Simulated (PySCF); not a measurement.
# C4H4N, doublet, SMILES `C=[C]CC#N`: electronic structure

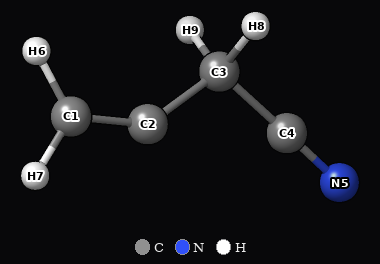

The molecule, with its atoms numbered as below. No frequency check shows the geometry to be a minimum.

Cartesian coordinates (Å):

```
C1      -2.2919   -0.3124   -0.0109
C2      -1.0055   -0.2144    0.0245
C3       0.1008    0.7430    0.0073
C4       1.3734    0.0472   -0.0025
N5       2.3668   -0.5160   -0.0097
H6      -2.9714    0.5420   -0.0782
H7      -2.7923   -1.2692    0.0257
H8       0.0761    1.3820    0.9001
H9       0.0597    1.3762   -0.8899
```

Part 1: Bonding charge

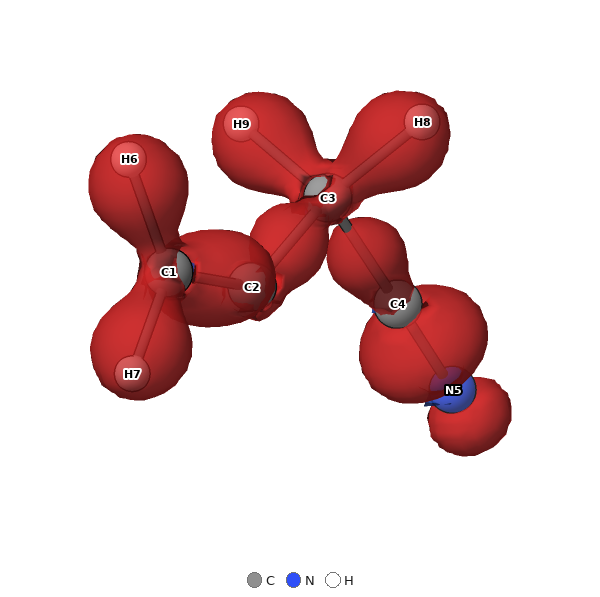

Deformation density (molecule less spherical, spin-averaged free atoms at the same positions), surfaces at ±0.23 e/Å³; red: gain, blue: loss.

Method: PBE0/def2-SVPD; geometry: GFN2-xTB; program: PySCF. The stability of the open-shell solution wasn't checked. GFN2-xTB doesn't know the spin state, so this open-shell geometry is rough.

> How much density has each bond gained at its critical point, relative to the free atoms?

C4–N5: +0.91 e/Å³ at the bond critical point (bond length 1.14 Å). C1–C2: +0.72 e/Å³ at the bond critical point (bond length 1.29 Å). C1–H7: +0.70 e/Å³ at the bond critical point (bond length 1.08 Å). C3–H8: +0.68 e/Å³ at the bond critical point (bond length 1.10 Å). C3–H9: +0.68 e/Å³ at the bond critical point (bond length 1.10 Å). C1–H6: +0.65 e/Å³ at the bond critical point (bond length 1.09 Å). C2–C3: +0.49 e/Å³ at the bond critical point (bond length 1.46 Å). C3–C4: +0.46 e/Å³ at the bond critical point (bond length 1.45 Å). In all, 2.1 electrons gather in the regions of gain relative to the promolecule.

Part 2: Bond critical points

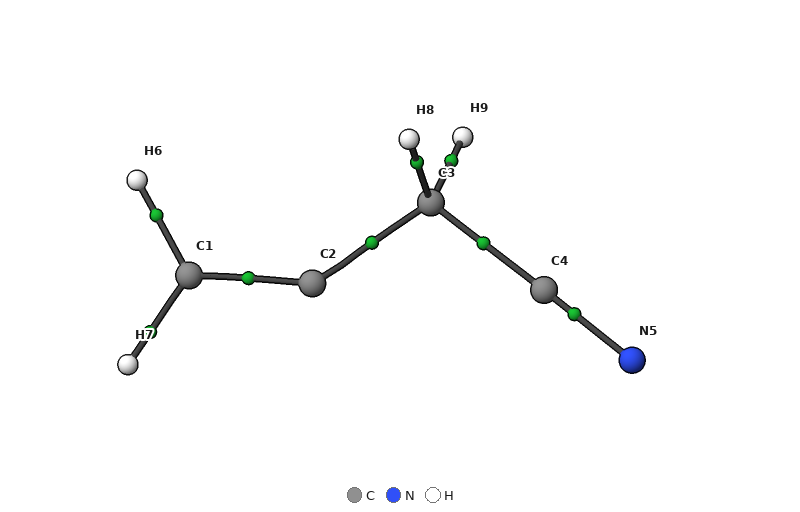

Molecular graph of the electron density (QTAIM): bond paths, bond critical points (green), ring points (magenta, if any); weak paths are dashed.

> How many critical points of each kind are there, and does the count close?

9 nuclei, 8 bond, 0 ring and 0 cage critical points: 9 − 8 + 0 − 0 = 1, as the Poincaré–Hopf relation requires.

> Give the properties at the bond critical points.

```tsv
bond	length (Å)	ρ (a.u.)	∇²ρ (a.u.)	ε	H (a.u.)
C4–N5	1.142	0.482	+0.36	0.00	−0.908
C1–C2	1.291	0.357	−0.98	0.36	−0.415
C1–H7	1.080	0.280	−1.06	0.02	−0.307
C3–H8	1.098	0.272	−1.01	0.01	−0.291
C3–H9	1.099	0.272	−1.00	0.01	−0.290
C1–H6	1.094	0.269	−0.98	0.01	−0.285
C3–C4	1.450	0.268	−0.67	0.02	−0.242
C2–C3	1.463	0.266	−0.64	0.01	−0.229
```

> What kind of interaction is C3–H9?

Shared-shell (covalent): ρ = 0.272, ∇²ρ = −1.00, H = −0.290 a.u.

Part 3: Electrostatic potential

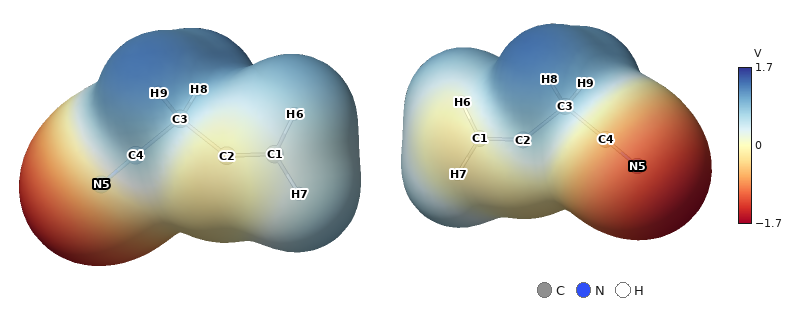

Electrostatic potential on the surface of electron density 0.001 a.u. (back view left, front view right).

> Where are the extremes of the potential on the surface?

Highest: 1.35 V, 1.3 Å from H8, and at like points elsewhere. Further maxima include 1.00 V, 1.3 Å from H6; 0.83 V, 1.3 Å from H7. Lowest: −1.65 V, 1.9 Å from N5. Further minima include −0.26 V, off the C1–C2 bond (2.1 to 2.2 Å from its atoms); −0.23 V, off the C1–C2 bond (2.1 to 2.2 Å from its atoms). The surface is sampled at points, so like sites can differ by a few per cent and only the strongest of them is named.

> What volume does the surface enclose, and what is the dipole moment?

About 102 Å³; the dipole moment is 4.3 D.

Part 4: Spin density

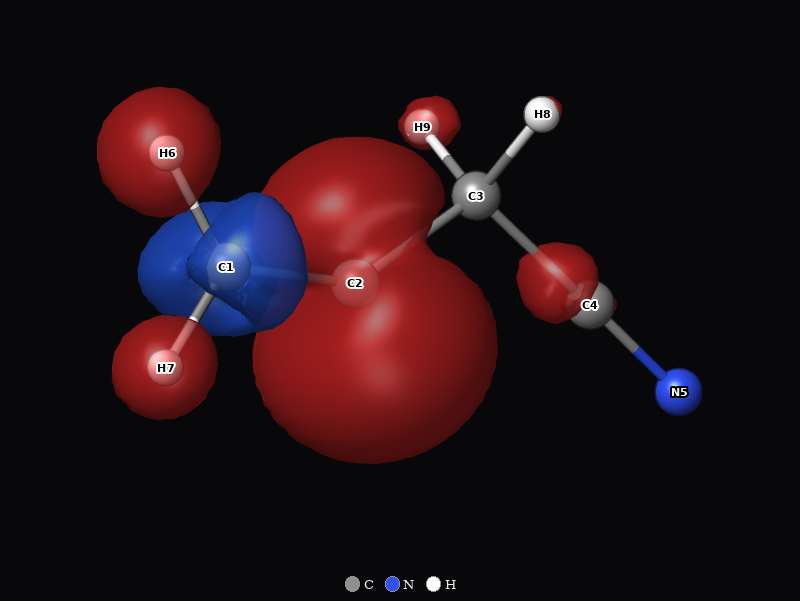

Spin density ρα − ρβ at ±0.03 e/Å³ (red: excess α, blue: excess β).

> Where is the unpaired spin?

Hirshfeld spin populations: C2 +0.76, C3 +0.07 and H6 +0.05. ⟨S²⟩ = 0.76, against 0.75 for a pure state. The picture also shows regions of β spin from spin polarisation; the Hirshfeld sums, whose atoms overlap, net them against the α spin of neighbours.

Part 5: In an electric field

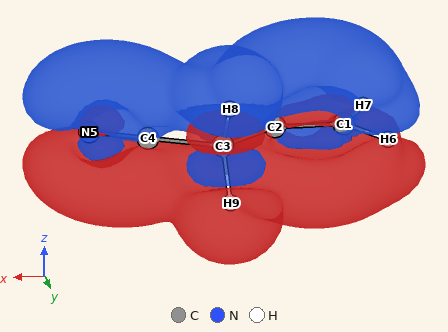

Change of the electron density in a uniform field of 0.51 V/Å, surfaces at ±0.0015 e/Å³ (blue: gain, red: loss).

Level of theory: r2SCAN/def2-SVPD (PySCF), at a geometry from GFN2-xTB. The stability of the open-shell solution wasn't checked. GFN2-xTB doesn't know the spin state, so this open-shell geometry is rough.

> Along which Cartesian direction does the field point?

Along −z: electrons gather on the +z side, against the field.

> How large is the response?

The induced dipole is 0.94 D (along the field); α along this axis, from the fields in both directions, is 37 bohr³ (5.5 Å³).

> Which atoms gain and lose the most charge?

Electrons gather most on H8 (Hirshfeld charge changes by −0.015 e) and leave H9 most (+0.015 e); 0.103 electrons are displaced in all.

The PySCF runs shown took 20 s and 100 s on 1 thread of AMD EPYC 7R43 64-Core Processor (Zen 3), with other jobs on the host.
